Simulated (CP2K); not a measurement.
# C3H4 (cyclopropene): levels of theory compared

Aim: a comparison of 5 runs (BLYP-D3(BJ)/DZVP-MOLOPT-SR-GTH, PBE/DZVP-MOLOPT-SR-GTH, PBE/aug-cc-pVDZ, PBE/TZV2P-MOLOPT-PBE-GTH, revPBE-D3(BJ)/TZV2P-MOLOPT-PBE-GTH) of C3H4 (cyclopropene). 

The results are computed with CP2K 2026.2.

### Step 1. Starting point

C3H4 has 7 atoms, charge 0, and is taken as a singlet. SMILES: `C1=CC1`. Geometry: relaxed at PBE0-D4/def2-TZVP.

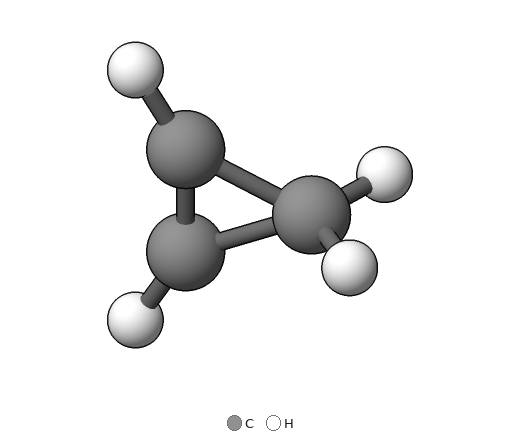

The structure, seen from a chosen angle (carbon grey, hydrogen white).

### Step 2. The energy at BLYP-D3(BJ)/DZVP-MOLOPT-SR-GTH (core potential) (run 1)

File mol.inp:

```
&GLOBAL
  PROJECT_NAME mol
  RUN_TYPE ENERGY
  PRINT_LEVEL MEDIUM
&END GLOBAL

&FORCE_EVAL
  METHOD Quickstep
  &DFT
    BASIS_SET_FILE_NAME BASIS_MOLOPT
    POTENTIAL_FILE_NAME GTH_POTENTIALS
    # Quickstep
    &QS
      METHOD GPW
      EPS_DEFAULT 1.0E-10
    &END QS
    &MGRID
      CUTOFF 400
      REL_CUTOFF 50
      NGRIDS 4
    &END MGRID
    &POISSON
      PERIODIC NONE
      POISSON_SOLVER WAVELET
    &END POISSON
    # SCF settings
    &SCF
      SCF_GUESS ATOMIC
      EPS_SCF 1.0E-06
      MAX_SCF 150
      ADDED_MOS 5
      &DIAGONALIZATION
        ALGORITHM STANDARD
      &END DIAGONALIZATION
      &MIXING
        METHOD BROYDEN_MIXING
        ALPHA 0.4
        NBUFFER 4
      &END MIXING
    &END SCF
    # exchange and correlation
    &XC
      &XC_FUNCTIONAL BLYP
      &END XC_FUNCTIONAL
      &VDW_POTENTIAL
        POTENTIAL_TYPE PAIR_POTENTIAL
        &PAIR_POTENTIAL
          TYPE DFTD3(BJ)
          PARAMETER_FILE_NAME dftd3.dat
          REFERENCE_FUNCTIONAL BLYP
          R_CUTOFF 15
        &END PAIR_POTENTIAL
      &END VDW_POTENTIAL
    &END XC
    # extra output
    &PRINT
      &MOMENTS
        PERIODIC F
        REFERENCE COM
        MAX_MOMENT 1
      &END MOMENTS
      &MO ON
        ENERGIES T
        OCCUPATION_NUMBERS T
        NDIGITS 6
        &EACH
          QS_SCF 0
        &END EACH
        ADD_LAST NUMERIC
      &END MO
      &HIRSHFELD OFF
      &END HIRSHFELD
    &END PRINT
  &END DFT
  # atoms, cell and kinds
  &SUBSYS
    &CELL
      ABC 12.9 12.9 12.9
      PERIODIC NONE
    &END CELL
    &COORD
      UNIT bohr
      C     -1.4212441    -0.4696536    -0.7118031
      C      0.4062344     1.0552987    -1.2118058
      C      0.6445856    -0.3719170     1.2215946
      H     -3.2032559    -1.3067834    -1.2228040
      H      1.2673637     2.4237627    -2.4460048
      H      0.3220849     0.6009707     3.0094644
      H      1.9842313    -1.9316780     1.3613398
    &END COORD
    &TOPOLOGY
      &CENTER_COORDINATES
      &END CENTER_COORDINATES
    &END TOPOLOGY
    &KIND C
      BASIS_SET DZVP-MOLOPT-SR-GTH-q4
      POTENTIAL GTH-BLYP-q4
    &END KIND
    &KIND H
      BASIS_SET DZVP-MOLOPT-SR-GTH-q1
      POTENTIAL GTH-BLYP-q1
    &END KIND
  &END SUBSYS
&END FORCE_EVAL
```

Command:

```bash
$ OMP_NUM_THREADS=1 cp2k.psmp -i mol.inp -o mol.out
```

Output:

```text
CP2K| version string:                                       CP2K version 2026.2
[...]
 GLOBAL| Method name                                                        CP2K
[...]
 GLOBAL| Run type                                                         ENERGY
[...]
 DFT| Spin restricted Kohn-Sham (RKS) calculation                            RKS
 DFT| Multiplicity                                                             1
[...]
 DFT| Charge                                                                   0
[...]
 FUNCTIONAL| BECKE88:
 FUNCTIONAL| LYP:
[...]
 QS| Method:                                                                 GPW
[...]
 QS| Density cutoff [a.u.]:                                                200.0
[...]
 QS| Relative density cutoff [a.u.]:                                        25.0
[...]
                             - Atoms:                                          7
[...]
                             - Spherical basis functions:                     59
[...]
 Number of electrons:                                                         16
[...]
     1 NoMix/Diag. 0.40E+00    3.0     0.89928368       -18.5797575262 -1.86E+01
[...]
    19 Broy./Diag. 0.40E+00    2.8     0.00000044       -19.2684138756 -6.12E-06
  *** SCF run converged in    19 steps ***
[...]
  Overlap energy of the core charge distribution:               0.00000390988422
  Self energy of the core charge distribution:                -45.69486300868962
  Core Hamiltonian energy:                                     14.64980439979315
  Hartree energy:                                              18.34701316031816
  Exchange-correlation energy:                                 -6.56296456583314
  Dispersion energy:                                           -0.00740777102318
  Total energy:                                               -19.26841387555042
[...]
                     Mulliken Population Analysis
 #  Atom  Element  Kind  Atomic population                           Net charge
       1     C        1          3.986970                              0.013030
       2     C        1          3.986965                              0.013035
       3     C        1          4.150070                             -0.150070
       4     H        2          0.982088                              0.017912
       5     H        2          0.982075                              0.017925
       6     H        2          0.955911                              0.044089
       7     H        2          0.955922                              0.044078
 # Total charge                             16.000000                 -0.000000
[...]
  Dipole moment [Debye]
    X= -0.2268958E+00 Y=  0.1313405E+00 Z= -0.4302227E+00  Total=      0.5038090
 ENERGY| Total FORCE_EVAL ( QS ) energy [hartree]            -19.268413875550422
[...]
```

Run time: 56 s. Hardware: 1 thread of Arm Neoverse V2, shared host; peak memory 2.2 GiB.

### Step 3. The energy at PBE/DZVP-MOLOPT-SR-GTH (core potential) (run 2)

File molecule.xyz:

```xyz
7

C     -0.752090    -0.248530    -0.376670
C      0.214970     0.558440    -0.641260
C      0.341100    -0.196810     0.646440
H     -1.695090    -0.691520    -0.647080
H      0.670660     1.282600    -1.294370
H      0.170440     0.318020     1.592540
H      1.050010    -1.022200     0.720390
```

File gas.inp:

```
&GLOBAL
   PROJECT_NAME gas
   RUN_TYPE ENERGY
   PRINT_LEVEL MEDIUM
&END GLOBAL
&FORCE_EVAL
   METHOD QS
   &DFT
      BASIS_SET_FILE_NAME BASIS_MOLOPT
      POTENTIAL_FILE_NAME GTH_POTENTIALS
      CHARGE 0
      MULTIPLICITY 1
      &QS
         METHOD GPW
         EPS_DEFAULT 1.0E-10
      &END QS
      &MGRID
         CUTOFF 400
         REL_CUTOFF 50
         NGRIDS 4
      &END MGRID
      &POISSON
         PERIODIC NONE
         POISSON_SOLVER WAVELET
      &END POISSON
      &SCF
         SCF_GUESS ATOMIC
         EPS_SCF 1.0E-06
         MAX_SCF 150
         ADDED_MOS 10
         &DIAGONALIZATION
            ALGORITHM STANDARD
         &END DIAGONALIZATION
         &MIXING
            METHOD BROYDEN_MIXING
            ALPHA 0.2
            NBUFFER 8
         &END MIXING
      &END SCF
      &XC
         &XC_FUNCTIONAL PBE
         &END XC_FUNCTIONAL
      &END XC
      &PRINT
         &MOMENTS
            PERIODIC F
            REFERENCE COM
            MAX_MOMENT 1
         &END MOMENTS
         &MO ON
            ENERGIES T
            OCCUPATION_NUMBERS T
            NDIGITS 6
            &EACH
               QS_SCF 0
            &END EACH
            ADD_LAST NUMERIC
         &END MO
         &HIRSHFELD OFF
         &END HIRSHFELD
      &END PRINT
   &END DFT
   &SUBSYS
      &CELL
         ABC [angstrom] 12.9 12.9 12.9
         PERIODIC NONE
      &END CELL
      &TOPOLOGY
         COORD_FILE_NAME molecule.xyz
         COORD_FILE_FORMAT XYZ
         &CENTER_COORDINATES
         &END CENTER_COORDINATES
      &END TOPOLOGY
      &KIND C
         BASIS_SET DZVP-MOLOPT-SR-GTH-q4
         POTENTIAL GTH-PBE-q4
      &END KIND
      &KIND H
         BASIS_SET DZVP-MOLOPT-SR-GTH-q1
         POTENTIAL GTH-PBE-q1
      &END KIND
   &END SUBSYS
&END FORCE_EVAL
```

Command:

```bash
$ OMP_NUM_THREADS=1 cp2k.psmp -i gas.inp -o gas.out
```

Output:

```text
CP2K| version string:                                       CP2K version 2026.2
[...]
 GLOBAL| Method name                                                        CP2K
[...]
 GLOBAL| Run type                                                         ENERGY
[...]
 DFT| Spin restricted Kohn-Sham (RKS) calculation                            RKS
 DFT| Multiplicity                                                             1
[...]
 DFT| Charge                                                                   0
[...]
 FUNCTIONAL| PBE:
 QS| Method:                                                                 GPW
[...]
 QS| Density cutoff [a.u.]:                                                200.0
[...]
 QS| Relative density cutoff [a.u.]:                                        25.0
[...]
                             - Atoms:                                          7
[...]
                             - Spherical basis functions:                     59
[...]
 Number of electrons:                                                         16
[...]
     1 NoMix/Diag. 0.20E+00    3.0     0.90958177       -18.6517673480 -1.87E+01
[...]
    22 Broy./Diag. 0.20E+00    3.4     0.00000031       -19.3330351560  2.14E-06
  *** SCF run converged in    22 steps ***
[...]
  Overlap energy of the core charge distribution:               0.00000402675209
  Self energy of the core charge distribution:                -45.64691961577320
  Core Hamiltonian energy:                                     14.56714499358965
  Hartree energy:                                              18.38270345515237
  Exchange-correlation energy:                                 -6.63596801567924
  Total energy:                                               -19.33303515595835
[...]
                     Mulliken Population Analysis
 #  Atom  Element  Kind  Atomic population                           Net charge
       1     C        1          3.995473                              0.004527
       2     C        1          3.995469                              0.004531
       3     C        1          4.181990                             -0.181990
       4     H        2          0.971660                              0.028340
       5     H        2          0.971659                              0.028341
       6     H        2          0.941876                              0.058124
       7     H        2          0.941874                              0.058126
 # Total charge                             16.000000                 -0.000000
[...]
  Dipole moment [Debye]
    X= -0.2226634E+00 Y=  0.1284769E+00 Z= -0.4219809E+00  Total=      0.4941186
 ENERGY| Total FORCE_EVAL ( QS ) energy [hartree]            -19.333035155958346
[...]
```

It took 74 s on 1 thread of Arm Neoverse V2, shared host; peak memory 2.7 GiB.

Runs 3 to 4 aren't shown in full; the table further down has their settings and results.

### Step 4. The energy at revPBE-D3(BJ)/TZV2P-MOLOPT-PBE-GTH (core potential) (run 5)

File qs.inp:

```
&global
 project qs
 run_type ENERGY
 print_level MEDIUM
&end global
&force_eval
 method QUICKSTEP
 &dft
  basis_set_file_name BASIS_MOLOPT_UZH
  potential_file_name POTENTIAL_UZH
  ! Quickstep
  &qs
   method GPW
   eps_default 1.0E-10
  &end qs
  &mgrid
   cutoff 400
   rel_cutoff 50
   ngrids 4
  &end mgrid
  &poisson
   periodic NONE
   poisson_solver WAVELET
  &end poisson
  ! self-consistent field
  &scf
   scf_guess ATOMIC
   eps_scf 1.0E-06
   max_scf 150
   added_mos 10
   &diagonalization
    algorithm STANDARD
   &end diagonalization
   &mixing
    method PULAY_MIXING
    alpha 0.2
    nbuffer 4
   &end mixing
  &end scf
  ! exchange and correlation
  &xc
   &xc_functional
    &pbe
     parametrization REVPBE
    &end pbe
   &end xc_functional
   &vdw_potential
    potential_type PAIR_POTENTIAL
    &pair_potential
     type DFTD3(BJ)
     parameter_file_name dftd3.dat
     reference_functional revPBE
     r_cutoff 15
    &end pair_potential
   &end vdw_potential
  &end xc
  ! extra output
  &print
   &moments
    periodic F
    reference COM
    max_moment 1
   &end moments
   &mo ON
    energies T
    occupation_numbers T
    ndigits 6
    &each
     qs_scf 0
    &end each
    add_last NUMERIC
   &end mo
   &hirshfeld OFF
   &end hirshfeld
  &end print
 &end dft
 ! atoms, cell and kinds
 &subsys
  &cell
   abc 12.9 12.9 12.9
   periodic NONE
  &end cell
  &coord
   C     -0.752090    -0.248530    -0.376670
   C      0.214970     0.558440    -0.641260
   C      0.341100    -0.196810     0.646440
   H     -1.695090    -0.691520    -0.647080
   H      0.670660     1.282600    -1.294370
   H      0.170440     0.318020     1.592540
   H      1.050010    -1.022200     0.720390
  &end coord
  &topology
   &center_coordinates
   &end center_coordinates
  &end topology
  &kind C
   basis_set TZV2P-MOLOPT-PBE-GTH-q4
   potential GTH-PBE-q4
  &end kind
  &kind H
   basis_set TZV2P-MOLOPT-PBE-GTH-q1
   potential GTH-PBE-q1
  &end kind
 &end subsys
&end force_eval
```

Command:

```bash
$ OMP_NUM_THREADS=1 cp2k.psmp -i qs.inp -o qs.out
```

Output (excerpt; [...] marks lines left out):

```text
CP2K| version string:                                       CP2K version 2026.2
[...]
 GLOBAL| Method name                                                        CP2K
[...]
 GLOBAL| Run type                                                         ENERGY
[...]
 DFT| Spin restricted Kohn-Sham (RKS) calculation                            RKS
 DFT| Multiplicity                                                             1
[...]
 DFT| Charge                                                                   0
[...]
 FUNCTIONAL| PBE:
[...]
 QS| Method:                                                                 GPW
[...]
 QS| Density cutoff [a.u.]:                                                200.0
[...]
 QS| Relative density cutoff [a.u.]:                                        25.0
[...]
                             - Atoms:                                          7
[...]
                             - Spherical basis functions:                    143
[...]
 Number of electrons:                                                         16
[...]
     1 NoMix/Diag. 0.20E+00    3.2     0.67637260       -19.0164261831 -1.90E+01
[...]
    26 Pulay/Diag. 0.20E+00    3.2     0.00000086       -19.3810194353 -1.90E-06
  *** SCF run converged in    26 steps ***
[...]
  Overlap energy of the core charge distribution:               0.00000408437652
  Self energy of the core charge distribution:                -45.62036263995812
  Core Hamiltonian energy:                                     14.55090727256426
  Hartree energy:                                              18.36563460363958
  Exchange-correlation energy:                                 -6.66770891379264
  Dispersion energy:                                           -0.00949384208770
  Total energy:                                               -19.38101943525810
[...]
                     Mulliken Population Analysis
 #  Atom  Element  Kind  Atomic population                           Net charge
       1     C        1          4.010226                             -0.010226
       2     C        1          4.009847                             -0.009847
       3     C        1          3.950841                              0.049159
[...]
  Dipole moment [Debye]
    X= -0.2114166E+00 Y=  0.1220012E+00 Z= -0.4007004E+00  Total=      0.4691930
 ENERGY| Total FORCE_EVAL ( QS ) energy [hartree]            -19.381019435258100
[...]
```

Run time: 84 s. Hardware: 1 thread of Arm Neoverse V2, shared host; peak memory 2 GiB.

### Step 5. The series

```tsv
run	level	core potential	mixing alpha	energy (Eh)	dipole moment (D)	HOMO energy (eV)	LUMO energy (eV)	wall time
1	BLYP-D3(BJ)/DZVP-MOLOPT-SR-GTH (core potential)	GTH-BLYP	0.4	-19.268414	0.50	-5.74	-0.48	56 s
2	PBE/DZVP-MOLOPT-SR-GTH (core potential)	GTH-PBE	0.2	-19.333035	0.49	-5.95	-0.72	74 s
3	PBE/aug-cc-pVDZ	none	–	-116.470766	0.48	-6.08	-1.04	44 s
4	PBE/TZV2P-MOLOPT-PBE-GTH (core potential)	GTH-PBE	–	-19.334798	0.47	-6.06	-0.94	37 s
5	revPBE-D3(BJ)/TZV2P-MOLOPT-PBE-GTH (core potential)	GTH-PBE	0.2	-19.381019	0.47	-6.02	-0.86	84 s
```

### Step 6. Summary of results

```
                quantity          value
     run 5: total energy   -19.38102 Eh
    run 5: dipole moment         0.47 D
      run 5: HOMO energy       -6.02 eV
      run 5: LUMO energy       -0.86 eV
    run 5: HOMO–LUMO gap        5.16 eV
run 5: dispersion energy  -24.93 kJ/mol
```

In words: The dipole moment (its size) runs from 0.47 D (PBE/TZV2P-MOLOPT-PBE-GTH) to 0.50 D (BLYP-D3(BJ)/DZVP-MOLOPT-SR-GTH). The two ends differ in method and basis. The HOMO–LUMO gap runs from 5.04 eV (PBE/aug-cc-pVDZ) to 5.26 eV (BLYP-D3(BJ)/DZVP-MOLOPT-SR-GTH). The two ends differ in method and basis and core potential. Totals of different functionals can't be ranked against each other. Some runs of one species differ in core potentials or relativity; totals across that change don't compare. All runs together took 4.9 min, the longest 84 s.
